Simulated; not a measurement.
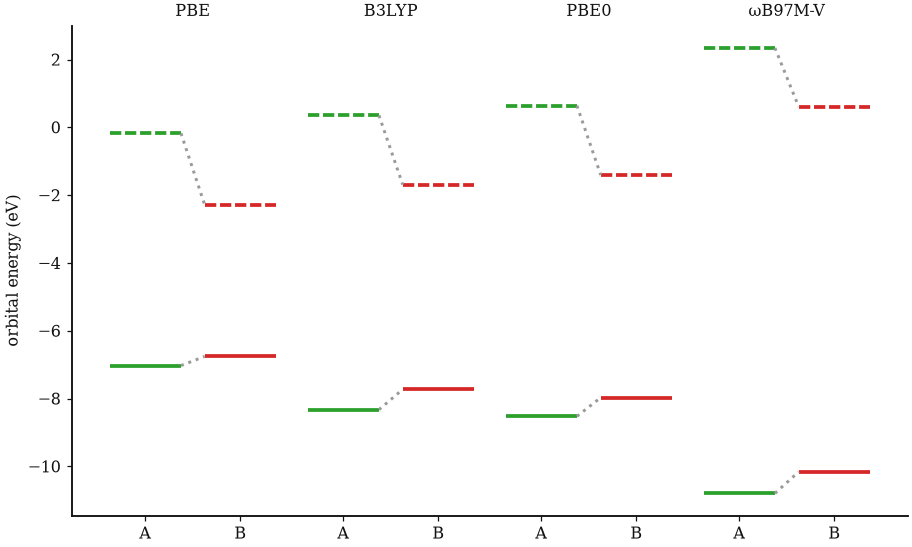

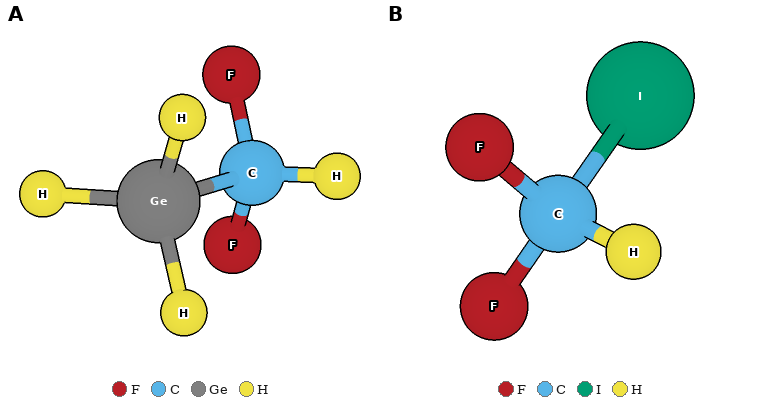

One change: A, CH₄F₂Ge (SMILES F[CH](F)[GeH3]), becomes B, CHF₂I (SMILES FC(F)I). GeH₃ on C is replaced by I. HOMO (solid) and LUMO (dashed) computed in def2-TZVPP at PBE0-D4/def2-TZVP geometries, both minima by their frequencies, gas phase. Empty levels above zero depend strongly on the basis.

**What does the change do to HOMO and LUMO?**

PBE: the HOMO rises by 0.27 eV, the LUMO falls by 2.12 eV, and the separation goes from 6.85 to 4.46 eV. B3LYP: the HOMO rises by 0.60 eV, the LUMO falls by 2.04 eV, and the separation goes from 8.68 to 6.04 eV. PBE0: the HOMO rises by 0.55 eV, the LUMO falls by 2.04 eV, and the separation goes from 9.16 to 6.56 eV. ωB97M-V: the HOMO rises by 0.64 eV, the LUMO falls by 1.74 eV, and the separation goes from 13.13 to 10.76 eV.

**Do the functionals agree on the effect?**

They agree on the direction for both levels; the HOMO shift lies between 0.27 and 0.64 eV and the LUMO shift between −2.12 and −1.74 eV, while the separations themselves differ by up to 6.3 eV between functionals.

Caveats: core potentials past krypton; spin-orbit coupling is left out, and with I it can shift these values.
